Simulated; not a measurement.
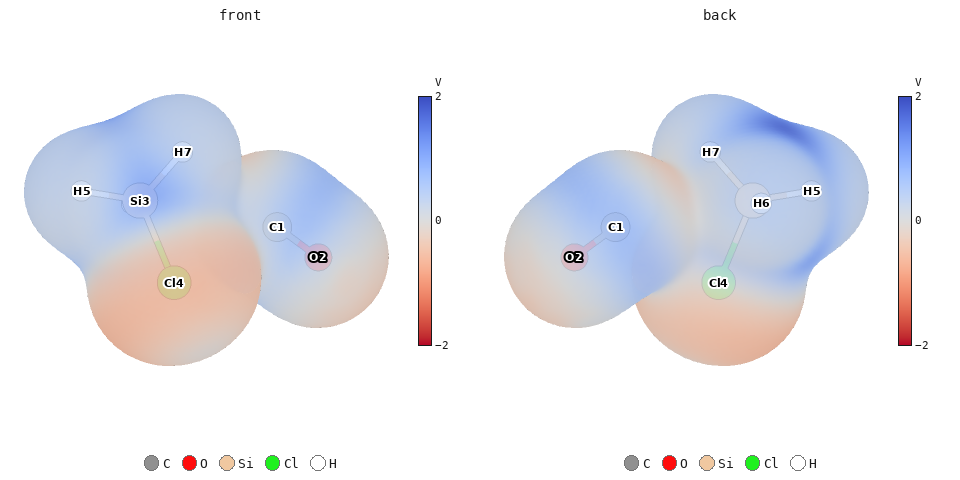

Figure 1: CH3ClOSi. The molecular electrostatic potential painted on the density surface at 0.002 e/bohr³, seen from the front and from behind; red is negative and blue positive.

At this geometry the atoms fall into two loosely joined parts.

All numbers below come from RKS BLYP-D4/6-31G* in the program.

Input file:

```
crystal:
  periodic: [false, false, false]
  atoms:
    - { symbol: C, position_ang: [0.3667, -0.2965, -2.1597] }
    - { symbol: O, position_ang: [0.2841, 0.5651, -2.8895] }
    - { symbol: Si, position_ang: [-0.2315, -0.1217, 1.0746] }
    - { symbol: Cl, position_ang: [1.2829, 0.8184, 0.1181] }
    - { symbol: H, position_ang: [-0.4219, 0.5402, 2.3634] }
    - { symbol: H, position_ang: [0.1464, -1.5172, 1.2456] }
    - { symbol: H, position_ang: [-1.4266, 0.0118, 0.2475] }
basis:
  gaussian: { orbitals: "6-31G*" }
hamiltonian:
  xc: blyp
  dispersion: d4
relax:
  f_tol: 0.02
  max_steps: 40
scf:
  lower_state_search: "off"
output:
  orbitals: {}
```

Command:

```sh
dft run input.yaml --threads 1 --pin off --max-ram 2048MiB --backend cpu --events-out ev --progress --plain --runs-dir out
```

The fields are those of the run's last geometry, not of the input's.

Question: Where is the surface potential most negative and most positive?

Answer: The most negative region (about −0.6 V) lies over Cl4, the most positive (about +1.5 V) over Si3.

The BLYP-D4/6-31G* relaxation behind this (7 atoms in its input) needed 47 s of wall time on one thread of Arm Neoverse V1, with a peak memory of 0.14 GiB. The host was shared, and the program was a development build.
